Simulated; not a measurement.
# TaH: one candidate structure

Aim: relax TaH from this start, caesium chloride type (Pm-3m, No. 221), and see where it ends.

Computed with an electronic-structure code (DFT PBE, scalar-relativistic, plane waves, PAW, unless a step's input says otherwise).

1 further run of the same task is left out (it didn't finish).

### Step 1. The system as given

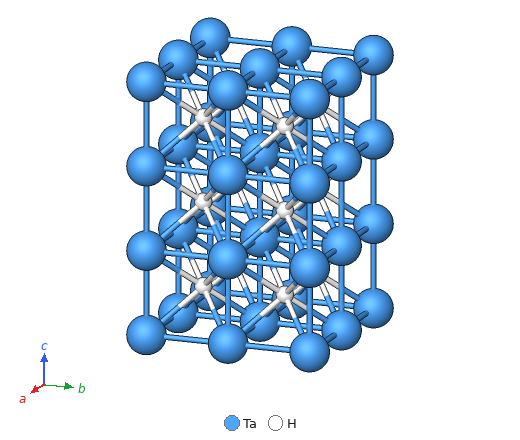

Start, viewed slightly off an axis; tantalum blue, hydrogen white. 2×2×3 cells are drawn. Atoms on the faces are drawn again on the opposite ones.

As a file:

```xyz
2
Lattice="2.8586 0.0000 0.0000 0.0000 2.8586 0.0000 0.0000 0.0000 2.8586" Properties=species:S:1:pos:R:3 pbc="T T T"
Ta    0.0000    0.0000    0.0000
H     1.4293    1.4293    1.4293
```

### Step 2. Quick check of gap, pressure and forces

The input, input.yaml:

```yaml
crystal:
  lattice:
    - [2.8585571695, 0.0, 0.0]
    - [0.0, 2.8585571695, 0.0]
    - [0.0, 0.0, 2.8585571695]
  atoms:
    - { symbol: Ta, position: [0.0, 0.0, 0.0] }
    - { symbol: H, position: [0.5, 0.5, 0.5] }
basis:
  ecutwfc: 420
kpoints:
  mp_grid: { grid: [6, 6, 6] }
hamiltonian:
  xc: pbe
scf:
  occupations: { method: gaussian, width: 0.1 }
  lower_state_search: "off"
output:
  forces: true
  stress: true
  eigenvalues: true
```

On the command line:

```bash
dft run input.yaml --threads 1 --pin off --max-ram 2560MiB --backend cpu --events-out ev --progress --plain --runs-dir out
```

The program printed, shortened:

```text
[...]
SCF converged after 6 iterations
Free energy (F): -9946.885945 eV
[...]
E sigma→0 (E₀):  -9946.884376 eV
Entropy (-TS):   -0.003138 eV (-1.569 meV/atom)
Fermi energy:    15.636475 eV
[...]
--- Forces (eV/Å), atoms counted from 1 ---
  atom   1  Ta    -0.00000000    -0.00000000     0.00000000
  atom   2  H      0.00000000    -0.00000000    -0.00000000
[...]
--- Stress (GPa, compression-positive) ---
      -13.449131       0.000000       0.000000
        0.000000     -13.449131       0.000000
        0.000000       0.000000     -13.449131
  P = ⅓ Tr σ = -13.4491 GPa (-134.491 kbar)
--- Band table (eV; the first three rows and the last of 20) ---
  k-point 0: bands = ["-52.7189", "-18.8501", "-18.8501", "-18.8501", "5.3290", "12.4824", "12.4824", "19.9956", "19.9956", "19.9956", "22.0334"]
[...]
```

It took 1.2 s on 1 thread of Intel Xeon Platinum 8259CL at 2.50GHz (Skylake/Cascade Lake), shared host; peak memory 0.31 GiB.

From the probe: pressure -13.4 GPa, largest force 0.00 eV/Å, gap on this mesh none (metal). With stress or forces this large, a rough relaxation on a coarse mesh goes ahead of the careful one.

### Step 3. Rough relaxation on the coarse mesh

input.yaml: that of step 2 with these lines changed.

```diff
@@ -21 +21,6 @@
   eigenvalues: true
+relax:
+  adjacent_minimum: "off"
+  f_tol: 0.04
+  max_steps: 70
+  cell: { stress_tol: 0.4 }
```

On the command line:

```bash
dft run input.yaml --threads 1 --pin off --max-ram 2560MiB --backend cpu --events-out ev --progress --plain --runs-dir out
```

The program printed:

```text
Warning: RAYON_NUM_THREADS=1 ignored (pool sized by the plan → 1); use --threads N
Engine: dft, x86_64-unknown-linux-gnu
Pseudopotentials: kind: paw
Pseudopotential: Ta, paw, valence charge 13, recommended cutoff 420 eV (normal), Ta.paw
Pseudopotential: H, paw, valence charge 1, recommended cutoff 420 eV (normal), H.paw
Functional definition: PBE
  parameter kappa = 0.804
  parameter beta = 0.06672455060314922
  exchange = pbe_x(kappa = kappa, mu = beta*pi^2/3)
  correlation = pbe_c(beta = beta)
Crystal: 2 atoms, lattice volume = 23.358 Å³
Basis set: ecut = 420 eV, 461 PW (Γ), exchange–correlation on 40×40×40 points (8 copies of the dense FFT grid, shifted against one another)
Bands: 11, of which v1, the nominal top of the filled ones, is band 7 counted from 1 (6 counted from 0)
Symmetry: 48 space group operations
Space group: Pm-3m (ITA 221), of the structure as read, at distance tolerance 2.9e-5 Å
k-points: 20 of 216
Non-local potential: Ta, projectors of the file, l = 0: 3, l = 1: 2, l = 2: 2, l = 3: 1
Non-local potential: H, projectors of the file, l = 0: 2, l = 1: 1
PAW form: soft (Blöchl's): semilocal exchange-correlation on the pseudo side does not see the compensation charge
PAW one-centre angular grid: Ta, 590 points (default); XC on 64 Gauss nodes
PAW one-centre angular grid: H, 110 points (default); XC on 64 Gauss nodes
Initial density: superposition of atomic densities (neutral atoms: chi_scale 0, normalization atom), corrected by the library's trained network
Initial wavefunctions: pseudopotential atomic-orbital guess
Functional: x = pbe(κ = 0.804, μ = 0.2195149727645171), c = pbe(β = 0.06672455060314922)
SCF iter   1: F=—  HF=-9946.885748 eV  |F-HF|=—  |Δ(HF+E_count)|=         —  Δρ=4.89e-3  dr2=3.14e-3  ethr=1.77e-3  ⟨swp⟩=5.2  Hψ=1223  notcnv=0
preconditioner: auto → none  [insulator: Δε(μ)=0.289 eV  Ē_g=6.641 eV  σ=0.100 eV  W_gap=0.94  n_scr=6 (ndim 8)  ℏωp=18.8 eV  f_vac=0.000  D(μ)=0.57/eV (n_scr^D=0)  ε∞_Penn≈9.0]
SCF iter   2: F=—  HF=-9946.885739 eV  |F-HF|=—  |Δ(HF+E_count)|=   9.47e-6  Δρ=2.24e-3  dr2=4.49e-4  ethr=2.24e-5  ⟨swp⟩=1.6  Hψ=404  notcnv=0
SCF iter   3: F=—  HF=-9946.885910 eV  |F-HF|=—  |Δ(HF+E_count)|=   1.71e-4  Δρ=6.11e-4  dr2=4.16e-5  ethr=3.21e-6  ⟨swp⟩=2.0  Hψ=329  notcnv=0
SCF iter   4: F=—  HF=-9946.885945 eV  |F-HF|=—  |Δ(HF+E_count)|=   3.53e-5  Δρ=6.36e-5  dr2=6.12e-7  ethr=2.97e-7  ⟨swp⟩=2.0  Hψ=259  notcnv=0
iter 5 did not close the SCF: its close was put off for the readings that it lacked (scf_convergence_deferred on its scf_iter line)
SCF iter   5: F=-9946.885945 eV  HF=-9946.885945 eV  |F-HF|=1.66e-8  |Δ(HF+E_count)|=   5.18e-8  Δρ=1.56e-5  dr2=3.43e-8  ethr=4.37e-9  ⟨swp⟩=3.0  Hψ=376  notcnv=0
SCF iter   6: F=-9946.885945 eV  HF=-9946.885945 eV  |F-HF|=5.28e-10  |Δ(HF+E_count)|=   9.72e-9  Δρ=3.03e-6  dr2=5.61e-10  ethr=2.45e-10  ⟨swp⟩=2.2  Hψ=736  notcnv=0
SCF 1 converged in 6 iterations: F = -9946.885945 eV  dr2 = 5.61e-10
relax step   1: F+E_penalty+E_count = -9946.88594501 eV  Δ(F+E_penalty+E_count) = +0.000e0 eV  max|allowed force component| = 1.931e-31 eV/Å  Δτ_max = 0.0000 Å  P = -13.449 GPa  Ω = 23.358 Å³  (6 SCF iters, dr2 threshold 1.00e-7 eV, accepted)
Crystal: 2 atoms, lattice volume = 20.106 Å³
Basis set: ecut = 420 eV, 389 PW (Γ), exchange–correlation on 40×40×40 points (8 copies of the dense FFT grid, shifted against one another)
Initial density: handed on by an earlier stage of this run
Initial wavefunctions: those handed on with the density
iter 1 solved again at ethr=2.53e-5 eV; its pass at ethr=3.10e-3 eV (dr2=3.55e-3 eV) is discarded
SCF iter   1: F=—  HF=-9946.938963 eV  |F-HF|=—  |Δ(HF+E_count)|=         —  Δρ=6.11e-3  dr2=3.53e-3  ethr=2.53e-5  ⟨swp⟩=1.0  Hψ=1649  notcnv=0
preconditioner: auto → none  [insulator: Δε(μ)=0.435 eV  Ē_g=7.692 eV  σ=0.100 eV  W_gap=0.93  n_scr=6 (ndim 8)  ℏωp=20.3 eV  f_vac=0.000  D(μ)=0.53/eV (n_scr^D=0)  ε∞_Penn≈8.0]
SCF iter   2: F=—  HF=-9946.939965 eV  |F-HF|=—  |Δ(HF+E_count)|=   1.00e-3  Δρ=2.98e-3  dr2=7.34e-4  ethr=2.52e-5  ⟨swp⟩=1.0  Hψ=220  notcnv=0
SCF iter   3: F=—  HF=-9946.940402 eV  |F-HF|=—  |Δ(HF+E_count)|=   4.37e-4  Δρ=4.28e-4  dr2=4.86e-5  ethr=5.25e-6  ⟨swp⟩=1.1  Hψ=222  notcnv=0
SCF iter   4: F=—  HF=-9946.940387 eV  |F-HF|=—  |Δ(HF+E_count)|=   1.49e-5  Δρ=4.77e-5  dr2=1.74e-7  ethr=1.43e-9  ⟨swp⟩=5.1  Hψ=1298  notcnv=0
SCF iter   5: F=-9946.940387 eV  HF=-9946.940387 eV  |F-HF|=7.00e-10  |Δ(HF+E_count)|=   1.34e-7  Δρ=6.89e-6  dr2=3.63e-9  ethr=1.24e-9  ⟨swp⟩=2.2  Hψ=803  notcnv=0
SCF 2 converged in 5 iterations: F = -9946.940387 eV  dr2 = 3.63e-9
relax step   2: F+E_penalty+E_count = -9946.94038685 eV  Δ(F+E_penalty+E_count) = -5.444e-2 eV  max|allowed force component| = 1.027e-31 eV/Å  Δτ_max = 0.0000 Å  P = +11.422 GPa  Ω = 20.106 Å³  energy of the carried Pulay correction = +2.342e-3 eV  (5 SCF iters, dr2 threshold 2.00e-7 eV, accepted)
Crystal: 2 atoms, lattice volume = 21.479 Å³
Basis set: ecut = 420 eV, 437 PW (Γ), exchange–correlation on 40×40×40 points (8 copies of the dense FFT grid, shifted against one another)
iter 1 solved again at ethr=6.58e-6 eV; its pass at ethr=3.10e-3 eV (dr2=9.22e-4 eV) is discarded
SCF iter   1: F=—  HF=-9946.979072 eV  |F-HF|=—  |Δ(HF+E_count)|=         —  Δρ=2.82e-3  dr2=8.51e-4  ethr=6.58e-6  ⟨swp⟩=2.4  Hψ=1711  notcnv=0
preconditioner: auto → none  [insulator: Δε(μ)=0.362 eV  Ē_g=7.217 eV  σ=0.100 eV  W_gap=0.95  n_scr=6 (ndim 8)  ℏωp=19.6 eV  f_vac=0.000  D(μ)=0.56/eV (n_scr^D=0)  ε∞_Penn≈8.4]
SCF iter   2: F=—  HF=-9946.979302 eV  |F-HF|=—  |Δ(HF+E_count)|=   2.30e-4  Δρ=1.37e-3  dr2=1.76e-4  ethr=6.08e-6  ⟨swp⟩=1.1  Hψ=224  notcnv=0
SCF iter   3: F=—  HF=-9946.979413 eV  |F-HF|=—  |Δ(HF+E_count)|=   1.11e-4  Δρ=2.26e-4  dr2=1.53e-5  ethr=1.26e-6  ⟨swp⟩=1.6  Hψ=249  notcnv=0
SCF iter   4: F=-9946.979408 eV  HF=-9946.979408 eV  |F-HF|=3.33e-8  |Δ(HF+E_count)|=   4.96e-6  Δρ=2.16e-5  dr2=4.02e-8  ethr=1.43e-9  ⟨swp⟩=4.5  Hψ=1249  notcnv=0
SCF 3 converged in 4 iterations: F = -9946.979408 eV  dr2 = 4.02e-8
relax step   3: F+E_penalty+E_count = -9946.97940800 eV  Δ(F+E_penalty+E_count) = -3.902e-2 eV  max|allowed force component| = 3.451e-31 eV/Å  Δτ_max = 0.0000 Å  P = -1.393 GPa  Ω = 21.479 Å³  energy of the carried Pulay correction = +1.312e-3 eV  (4 SCF iters, dr2 threshold 2.00e-7 eV, accepted)
Crystal: 2 atoms, lattice volume = 21.321 Å³
iter 1 solved again at ethr=1.16e-7 eV; its pass at ethr=3.10e-3 eV (dr2=1.63e-5 eV) is discarded
SCF iter   1: F=—  HF=-9946.980262 eV  |F-HF|=—  |Δ(HF+E_count)|=         —  Δρ=2.93e-4  dr2=9.12e-6  ethr=1.16e-7  ⟨swp⟩=2.6  Hψ=1494  notcnv=0
preconditioner: auto → none  [insulator: Δε(μ)=0.368 eV  Ē_g=7.266 eV  σ=0.100 eV  W_gap=0.95  n_scr=6 (ndim 8)  ℏωp=19.7 eV  f_vac=0.000  D(μ)=0.56/eV (n_scr^D=0)  ε∞_Penn≈8.4]
SCF iter   2: F=—  HF=-9946.980272 eV  |F-HF|=—  |Δ(HF+E_count)|=   1.04e-5  Δρ=1.42e-4  dr2=1.89e-6  ethr=6.51e-8  ⟨swp⟩=1.0  Hψ=220  notcnv=0
SCF iter   3: F=-9946.980273 eV  HF=-9946.980273 eV  |F-HF|=7.51e-8  |Δ(HF+E_count)|=   8.98e-7  Δρ=1.90e-5  dr2=1.07e-7  ethr=1.43e-9  ⟨swp⟩=3.5  Hψ=822  notcnv=0
SCF 4 converged in 3 iterations: F = -9946.980273 eV  dr2 = 1.07e-7
relax step   4: F+E_penalty+E_count = -9946.98027280 eV  Δ(F+E_penalty+E_count) = -8.648e-4 eV  max|allowed force component| = 3.287e-31 eV/Å  Δτ_max = 0.0000 Å  P = -0.116 GPa  Ω = 21.321 Å³  energy of the carried Pulay correction = +1.427e-3 eV  (3 SCF iters, dr2 threshold 2.00e-7 eV, accepted)
Initial wavefunctions: pseudopotential atomic-orbital guess (no wavefunctions were taken with the density)
iter 1 solved again at ethr=1.10e-7 eV; its pass at ethr=3.10e-3 eV (dr2=1.54e-5 eV) is discarded
SCF iter   1: F=—  HF=-9946.979159 eV  |F-HF|=—  |Δ(HF+E_count)|=         —  Δρ=1.87e-4  dr2=1.02e-6  ethr=1.10e-7  ⟨swp⟩=2.9  Hψ=1804  notcnv=0
preconditioner: auto → none  [insulator: Δε(μ)=0.367 eV  Ē_g=7.266 eV  σ=0.100 eV  W_gap=0.95  n_scr=6 (ndim 8)  ℏωp=19.7 eV  f_vac=0.000  D(μ)=0.56/eV (n_scr^D=0)  ε∞_Penn≈8.3]
SCF iter   2: F=—  HF=-9946.979171 eV  |F-HF|=—  |Δ(HF+E_count)|=   1.14e-5  Δρ=9.11e-5  dr2=1.63e-7  ethr=7.29e-9  ⟨swp⟩=2.7  Hψ=325  notcnv=0
SCF iter   3: F=—  HF=-9946.979172 eV  |F-HF|=—  |Δ(HF+E_count)|=   8.99e-7  Δρ=2.29e-5  dr2=1.56e-8  ethr=1.17e-9  ⟨swp⟩=2.0  Hψ=281  notcnv=0
SCF iter   4: F=-9946.979172 eV  HF=-9946.979172 eV  |F-HF|=3.06e-10  |Δ(HF+E_count)|=   6.17e-8  Δρ=2.02e-6  dr2=2.56e-10  ethr=9.14e-12  ⟨swp⟩=3.1  Hψ=881  notcnv=0
SCF 5 converged in 4 iterations: F = -9946.979172 eV  dr2 = 2.56e-10
relax step   5: F+E_penalty+E_count = -9946.97917174 eV  Δ(F+E_penalty+E_count) = +1.101e-3 eV  max|allowed force component| = 1.972e-31 eV/Å  Δτ_max = 0.0000 Å  P = -0.171 GPa  Ω = 21.321 Å³  stress off target by 1.71e-1 GPa  SCF on the basis re-selected at this cell (its energy is not comparable with the rows above)  (4 SCF iters)
basis re-selected at this cell: Δ(F+E_penalty+E_count) = +1.101e-3 eV, ΔP = -0.055 GPa vs the last step (what re-selecting the basis moved, of the pressure what is left beyond the Pulay correction that the steps carried, after the strain that the cell walked since its last selection, with what the two solves' SCF thresholds leave and, on support functions, any second-order correction that the steps lacked; it is no measure of the basis error at this ecutwfc). This SCF's stress stands 1.71e-1 GPa from its target on what of the cell is left free (relax.cell.stress_tol is 4.00e-1 GPa) and its largest allowed force component is 1.97e-31 eV/Å (relax.f_tol is 4.00e-2 eV/Å): within both
SCF converged after 4 iterations
Free energy (F): -9946.979172 eV
Harris-Foulkes:  -9946.979172 eV  (|F-HF|=3.06e-10)
Internal energy: -9946.976387 eV  (E = F + TS)
E sigma→0 (E₀):  -9946.977779 eV
Entropy (-TS):   -0.002785 eV (-1.392 meV/atom)
Fermi energy:    17.380174 eV
--- Per-component energies (eV) ---
  E_band       = -124.869917
  E_kinetic    = 379.296873
  E_local      = -632.652850  (includes V_loc(G=0)·N_el)
  E_nonlocal   = 17.199636
  E_hartree    = 220.273984
  E_xc         = -227.257299
  E_vxc        = -215.528574  (∫ρ·V_xc dr)
  E_paw        = -8397.309098  (= ΣΔE_a)
  E_vpaw       = -113.732303  (= ΣTr[D̂ρ^β])
  E_aug_tail   = -0.000622  (compensation charges beyond the density's cutoff)
  E_ewald      = -1306.527012
  E_smearing   = -0.002785  (= −TS)
  E_closure    = -0.000000  (closes the sum)
  Σ components = -9946.979172   (vs F -9946.979172, Δ=0.00e0)
--- Forces (eV/Å), atoms counted from 1 ---
  atom   1  Ta    -0.00000000     0.00000000     0.00000000
  atom   2  H     -0.00000000    -0.00000000     0.00000000
  max |Σ_I F_I| component: 7.23e-31 eV/Å
--- Stress (GPa, compression-positive) ---
       -0.170844      -0.000000       0.000000
       -0.000000      -0.170844      -0.000000
        0.000000      -0.000000      -0.170844
  P = ⅓ Tr σ = -0.1708 GPa (-1.708 kbar)
--- Band table (eV; the first three rows and the last of 20) ---
  k-point 0: bands = ["-50.8439", "-16.8961", "-16.8961", "-16.8961", "6.4412", "13.8448", "13.8448", "22.2749", "22.2749", "22.2749", "24.6060"]
  k-point 1: bands = ["-50.8249", "-17.1891", "-16.8713", "-16.8713", "7.1607", "14.0699", "14.4468", "20.9068", "20.9068", "22.3774", "22.6075"]
  k-point 2: bands = ["-50.7869", "-17.7411", "-16.8212", "-16.8212", "9.0065", "14.1363", "14.5684", "19.1052", "19.1052", "22.5900", "22.6777"]
  k-point 19: bands = ["-50.6211", "-17.6979", "-17.6979", "-17.6979", "13.6077", "13.6077", "13.6077", "14.2991", "25.0842", "25.0842", "26.9151"]
--- Relaxed structure (4 steps of the walk, 4 accepted, 1 SCFs on fresh bases) ---
  F+E_penalty+E_count = -9946.97917174 eV   max|allowed force component| = 1.972e-31 eV/Å   (the final SCF, on the basis selected at the relaxed cell)
  cell:  # Å, volume = 21.3210 Å³
    - [2.772912691723453, 2.0543252740130515e-33, 7.703719777548942e-34]
    - [1.5407439555097883e-33, 2.772912691723453, -6.419766481290786e-35]
    - [7.703719777548942e-34, 6.419766481290786e-35, 2.772912691723453]
  atoms:
    - { symbol: Ta, position: [-2.3936123198238598e-48, 3.5090727707035162e-37, -1.4036291082841194e-36] }
    - { symbol: H, position: [0.5000000000000001, 0.5000000000000001, 0.5000000000000001] }
```

It took 5.1 s on 1 thread of Intel Xeon Platinum 8259CL at 2.50GHz (Skylake/Cascade Lake), shared host; peak memory 0.33 GiB.

Step by step:

| step | E - E(step 1) (eV/cell) | largest force component (eV/Å) | pressure (GPa) | volume (Å³) |
| --- | --- | --- | --- | --- |
| 1 | 0.0000 | 0.0000 | -13.45 | 23.36 |
| 2 | -0.0544 | 0.0000 | 11.42 | 20.11 |
| 3 | -0.0935 | 0.0000 | -1.39 | 21.48 |
| 4 | -0.0943 | 0.0000 | -0.12 | 21.32 |
| 5 | -0.0932 | 0.0000 | -0.17 | 21.32 |

Step 1 is the start. Step 5 repeats the geometry before it on a plane-wave basis chosen anew for that cell, so its energy need not be comparable with the rows above.

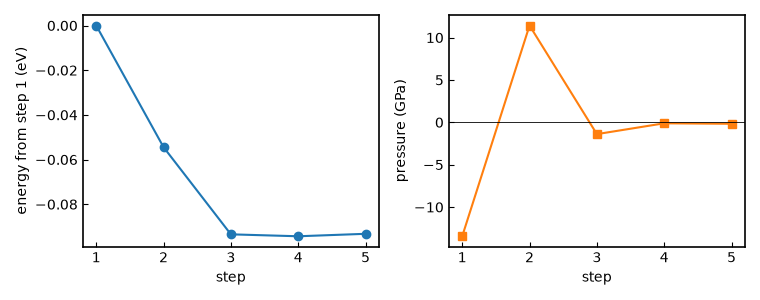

Energy and pressure along the relaxation.

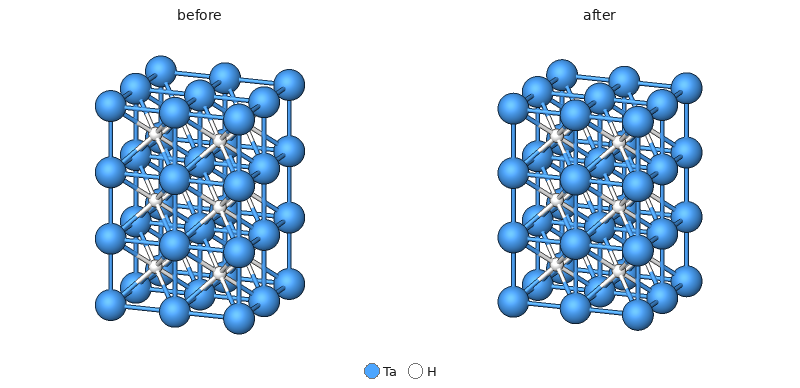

Before and after, at one scale.

|  | before | after | change |
| --- | --- | --- | --- |
| a (Å) | 2.859 | 2.773 | -3.0 % |
| b (Å) | 2.859 | 2.773 | -3.0 % |
| c (Å) | 2.859 | 2.773 | -3.0 % |
| volume (Å³/atom) | 11.68 | 10.66 | -8.7 % |
| shortest distance (Å) | 2.476 | 2.401 | -3.0 % |
| space group (0.01 Å) | Pm-3m | Pm-3m | same |

The run keeps the 48 symmetry operations of the start, so it could not have lowered the symmetry.

(Part 1 of 2 ends here.)
